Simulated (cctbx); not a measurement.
# What bonding does to the structure factors of MgNi₃C

MgNi₃C (space group Pm3̄m, No. 221), with a = 3.833 Å. Static structure factors of the conventional cell, from a PBE density from GPAW (a 550 eV cutoff and 6 × 6 × 6 k-points), are set against those of free spherical atoms at the same places. The geometry is the one relaxed with PBE. The run is spin-polarised and started ferromagnetic. The right panel gives the relative changes of the structure factors for X-rays and for electrons, without the weakest reflections.

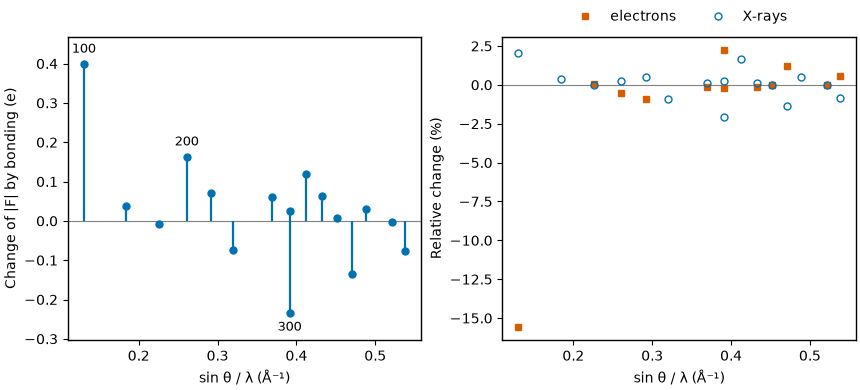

Among the reflections shown the largest change is on 100: |F| goes from 19.43 to 19.83 e, a change of +2.1 %. Electrons feel the nuclei and the electrons together, and at low angles the two nearly cancel, so the same change of density weighs more: for electrons the structure factor of 100 changes by −15.5 %, for X-rays by 2.1 %.

Values given without a source come from calculations.

Wall times in the study that this comes from, which may hold more runs than are used here (MgNi3C), on shared hosts:

| program | run | level | atoms | k-mesh | cutoff | hardware | wall time |
| --- | --- | --- | --- | --- | --- | --- | --- |
| GPAW | SCF and density | PBE, spin-polarised | 5 | 6×6×6 | 550 eV | 4 MPI ranks of Arm Neoverse V1 | 26 s |
| cctbx | structure factors | – | – | – | – | 1 thread of Arm Neoverse V1 | 0.27 s |

Each time is that of one step. Some steps read the files of earlier runs, which need not all be listed here.
